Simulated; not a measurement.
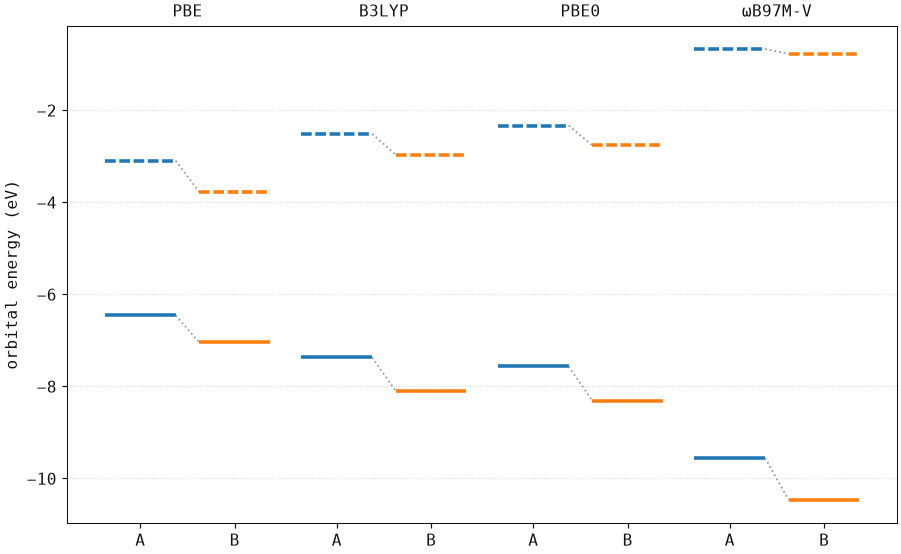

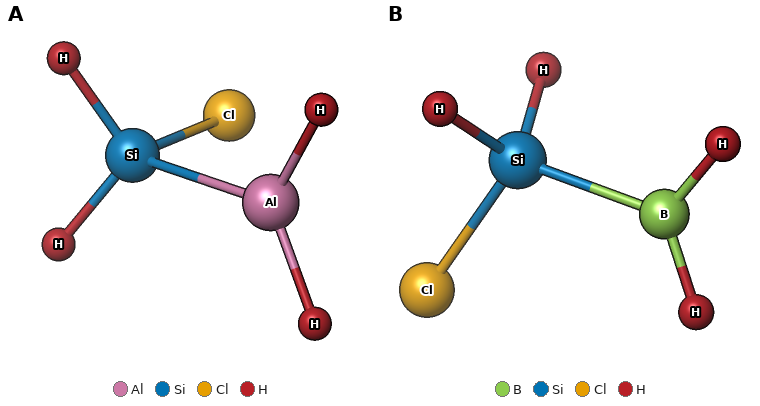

One change: A, AlSiH₄Cl (SMILES [AlH2][SiH2]Cl), becomes B, BSiH₄Cl (SMILES B[SiH2]Cl). AlH₂ on Si is replaced by BH₂. HOMO (solid) and LUMO (dashed) computed in def2-TZVPP at PBE0-D4/def2-TZVP geometries, both minima by their frequencies, gas phase.

What does the change do to HOMO and LUMO?

PBE: the HOMO falls by 0.59 eV, the LUMO falls by 0.68 eV, and the separation goes from 3.36 to 3.27 eV. B3LYP: the HOMO falls by 0.73 eV, the LUMO falls by 0.45 eV, and the separation goes from 4.86 to 5.13 eV. PBE0: the HOMO falls by 0.74 eV, the LUMO falls by 0.43 eV, and the separation goes from 5.23 to 5.55 eV. ωB97M-V: the HOMO falls by 0.92 eV, the LUMO falls by 0.11 eV, and the separation goes from 8.89 to 9.69 eV.

Do the functionals agree on the effect?

They agree on the direction for both levels; the HOMO shift lies between −0.92 and −0.59 eV and the LUMO shift between −0.68 and −0.11 eV, while the separations themselves differ by up to 6.4 eV between functionals.
